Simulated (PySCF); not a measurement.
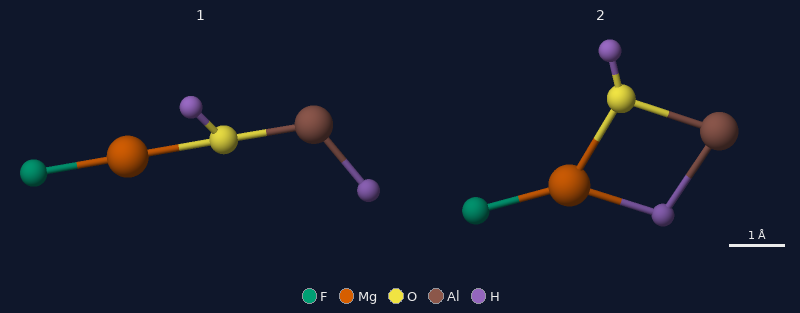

Two geometries of MgAlH2OF, drawn at one scale. One is the start of a relaxation, the other its converged end. The picture is a ball-and-stick view, seen at a tilt.

All numbers below come from PySCF 2.14.0, RKS PBE-D4/def2-SVP, density fitting. 

Question: Which geometry has the lower energy?

Answer: Structure 2 is the relaxed one. It is one of the separated reactants of a reaction. The energy falls by 3.610 eV in 31 geometry steps. The atom that moves furthest after the best rigid fit is an H atom (2.01 Å). Largest moves by element: H 2.01 Å, F 1.07 Å, Mg 0.94 Å, O 0.85 Å, Al 0.17 Å. Some distances before and after: H–Mg 4.459 → 1.818 Å, H–Mg 1.567 → 2.763 Å, Al–H 1.588 → 1.950 Å, Al–O 1.675 → 1.911 Å. New bonds form, among them: H–Mg (4.46 → 1.82 Å). Among the angles between lasting bonds that change: Mg–O–Al 179.6° → 99.1°, Mg–O–H 61.0° → 138.6°, F–Mg–O 180.0° → 135.1°.

Time and hardware: the PySCF run behind this (6 atoms in its input) took 2.7 min of wall time on 2 threads of Arm Neoverse V1. The host was shared with other jobs, which can slow a run.
